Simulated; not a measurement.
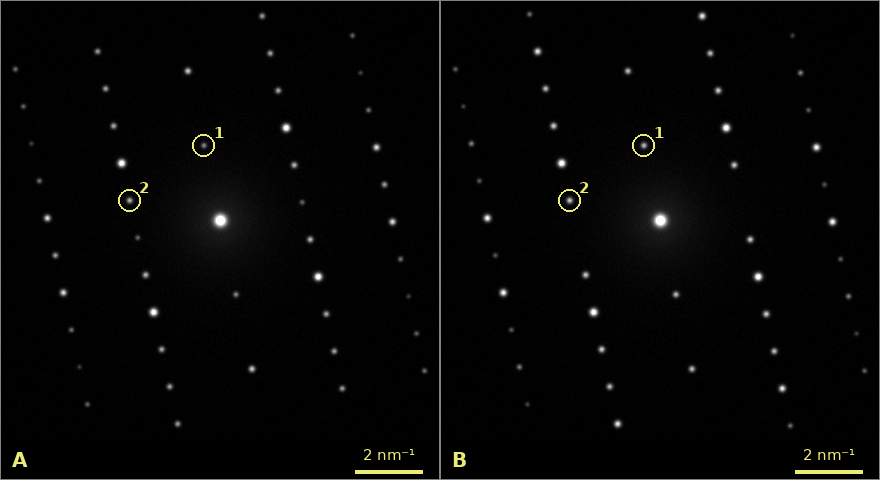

Kinematic electron diffraction patterns (200 kV, B = 0.5 Å², same scale) along [011] of the run's own cell, for the start and the end of one relaxation of YbTl with DFT, PAW plane waves, r2scan. k mesh 3×5×4. The start is a generated model structure, and the relaxation ends in the nearest stationary point of its symmetry, not necessarily the ground state. Spot 1 is -2 0 0 and spot 2 is -1 -1 1 in both.

Start structure:

```
Yb Tl
1.0
     8.69681    0.00000    0.00000
     0.00000    4.89174    0.00000
     0.00000    0.00000    6.62920
Yb Tl
4 4
Direct
  0.17920 0.25000 0.12730
  0.32080 0.75000 0.62730
  0.67920 0.25000 0.37270
  0.82080 0.75000 0.87270
  0.03130 0.25000 0.61070
  0.46870 0.75000 0.11070
  0.53130 0.25000 0.88930
  0.96870 0.75000 0.38930
```

Which pattern belongs to the start structure, and which to the relaxed one?

B is the start: its cell gives d(1) = 4.348 Å, d(2) = 3.586 Å and an angle of 65.6°. The spot positions hardly differ, so the intensities decide: those computed from the start structure match B, and A is the relaxed structure.

Name reflections whose intensity changes strongly on relaxation.

0 1 -1 comes into sight; 0 2 -2 goes from 1.4 to 10 % of the strongest spot; 2 0 0 goes from 16 to 5.7 % of the strongest spot; 3 -1 1 goes from 24 to 13 % of the strongest spot.

Summarise the relaxation behind the change.

The cell was held fixed; with the mean shift removed, the atoms moved by up to 0.33 Å relative to the cell (Tl most); the space group stayed Pnma (No. 62); the free energy fell by 81 meV an atom.

The run behind this (8 atoms in its input) took 4.8 min of wall time on 2 threads of Arm Neoverse V2, with a peak memory of 1.5 GiB. Launch command: `dft run input.yaml --threads 2 --pin off --max-ram 2560MiB --backend cpu --events-out ev --progress --plain --runs-dir out`. The host was shared, so the time is rough. The program was a development build.
